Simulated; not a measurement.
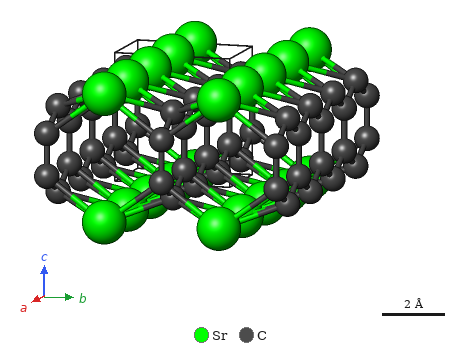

Starting structure of solid SrC$_{4}$ (a generated structure, set up in Pmmm) (coarse preliminary run). A ball-and-stick model of the cell of the calculation, repeated 4 × 2 × 1 with one cell outlined, seen slightly off an axis.

All numbers below come from an electronic-structure code, DFT PBE, scalar-relativistic, plane waves, PAW.

Input
```yaml
crystal:
  lattice:
    - [2.45601802, 0.0, 0.0]
    - [0.0, 3.92210412, 0.0]
    - [0.0, 0.0, 4.25394797]
  atoms:
    - { symbol: Sr, position: [0.0, 0.5, 0.0] }
    - { symbol: C, position: [0.5, 0.0, 0.16666667] }
    - { symbol: C, position: [0.0, 0.0, 0.66666667] }
    - { symbol: C, position: [0.5, 0.0, 0.83333333] }
    - { symbol: C, position: [0.0, 0.0, 0.33333333] }
basis:
  ecutwfc: 420
kpoints:
  mp_grid: { grid: [8, 4, 4] }
hamiltonian:
  xc: pbe
scf:
  occupations: { method: gaussian, width: 0.1 }
  lower_state_search: "off"
output:
  forces: true
  stress: true
  eigenvalues: true
relax:
  adjacent_minimum: "off"
  f_tol: 0.04
  max_steps: 70
  cell: { stress_tol: 0.4 }
```

Launched with:
```bash
dft run input.yaml --threads 1 --pin off --max-ram 2048MiB --backend cpu --events-out ev --progress --plain --runs-dir out
```

What does the optimiser find from here?

Over 10 accepted moves (12 points after the start) the energy falls by 3.013 eV per cell of the calculation. The largest force component goes from 1.7 to 0.0011 eV/Å. The pressure goes from 77.85 to 0.04 GPa. At 2 points the geometry stayed and the basis and grid were re-selected for the new cell (energy shift of 0.175 eV per cell of the calculation at most each time). The largest moves relative to the cell, 0.011 Å, are those of C2 and C4. C4 goes along −c. Sr stays in place. The drawn cell changes as follows: a 2.456 → 2.630 Å (+7.1 %), b 3.922 → 4.822 Å (+23.0 %), c 4.254 → 4.344 Å (+2.1 %); the volume changes by +34.5 %. Near-neighbour distances that change, for instance: Sr1–C2 2.420 → 2.843 Å, Sr1–C3 2.420 → 2.814 Å, Sr1–Sr1 2.456 → 2.630 Å, C2–C5 1.418 → 1.497 Å. Among the angles between lasting bonds that change: Sr1–C3–Sr1 108.3° → 117.9°, Sr1–C3–C5 125.9° → 121.0°, C4–C3–C4 120.0° → 122.9°. The space group stays Pmmm (No. 47).

Final geometry:

```
Sr C
1.0
     2.63020    0.00000    0.00000
     0.00000    4.82229    0.00000
     0.00000    0.00000    4.34426
Sr C
1 4
Direct
  0.00000 0.50000 0.00000
  0.50000 0.00000 0.16931
  0.00000 0.00000 0.66605
  0.50000 0.00000 0.83069
  0.00000 0.00000 0.33395
```

After the run, drawn alike:

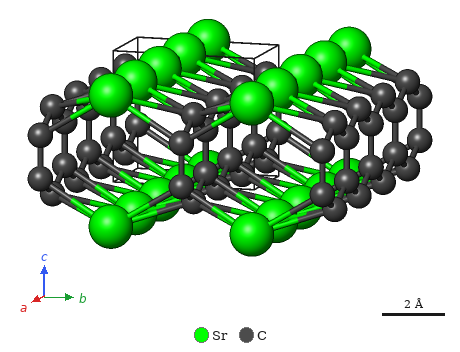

Limits of the set-up: the k-point mesh may be coarse for a cell with partly filled bands.

Cost: the PBE cell relaxation behind this (5 atoms in its input) took 17 s on one thread of Intel Xeon 6975P-C (Granite Rapids), with a peak memory of 0.37 GiB. The host was shared, and the program was a development build.
